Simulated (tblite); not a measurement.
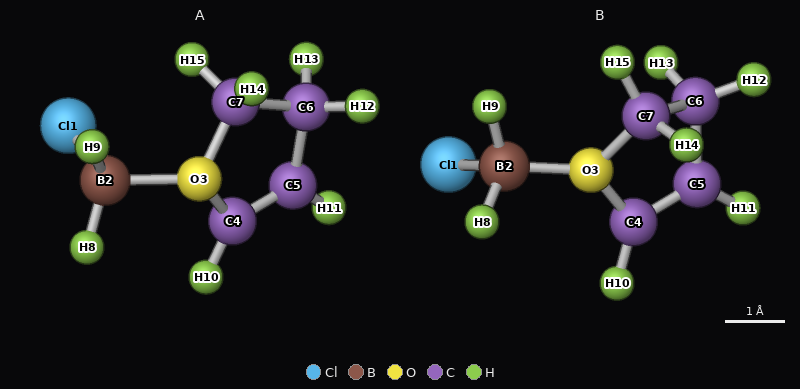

Two geometries of C4H8BClO, drawn at one scale. One is the start of a relaxation, the other its converged end. The picture is a ball-and-stick view, seen at a tilt.

The calculation used GFN2-xTB geometry optimisation, gas phase in tblite. 

Q: Which geometry has the lower energy?

A: Structure A is the relaxed one. The atom that moves furthest after the best rigid fit is H14 (1.13 Å). By element the largest moves are H 1.13 Å, Cl 0.83 Å, C 0.39 Å, O 0.37 Å, B 0.34 Å. Among the contacts that change: B2–O3 1.490 → 1.610 Å, C4–H10 1.098 → 1.073 Å, C5–H11 1.094 → 1.071 Å, Cl1–B2 1.853 → 1.831 Å. Among the angles between lasting bonds that change: B2–O3–C4 129.0° → 117.8°, O3–C4–H10 124.7° → 115.6°, C6–C7–H14 104.8° → 113.8°. Among other motions, torsion angles change about C6–C7 by about 55°, C5–C6 by about 35°. After 102 geometry steps the energy has fallen by 81.4 kJ/mol. The run took 1.1 s on 1 thread of Arm Neoverse N1, on a shared host.
